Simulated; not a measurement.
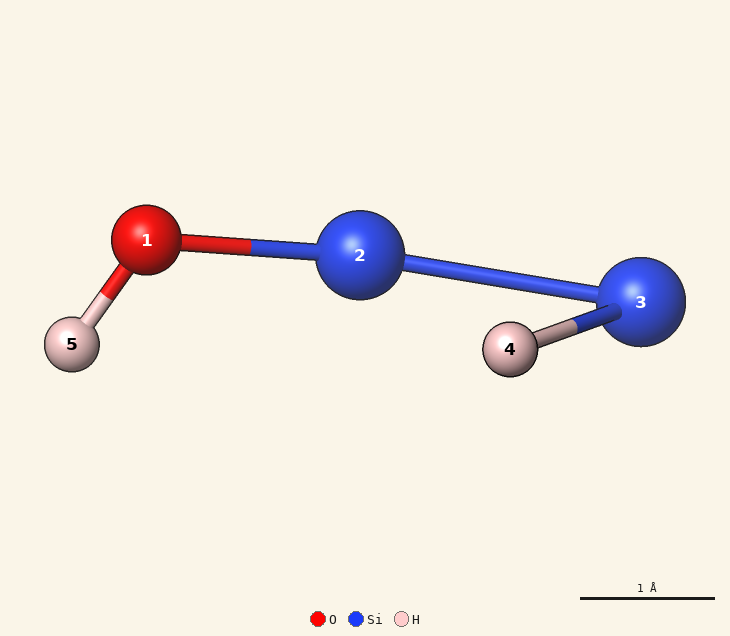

The atoms are numbered. Computed geometry: PBE-D4/def2-SVP optimisation. No frequency run is at hand to confirm it as a minimum.

Estimate the angles Si2–O1–H5, O1–Si2–Si3, Si2–Si3–H4.

| angle | degrees |
| --- | --- |
| Si2–O1–H5 | 115.7 |
| O1–Si2–Si3 | 165.7 |
| Si2–Si3–H4 | 53.8 |

The calculation behind this (5 atoms in its input) took 11 s of wall time on 2 threads of Arm Neoverse V2. The host was shared with other jobs. The program was a development build.
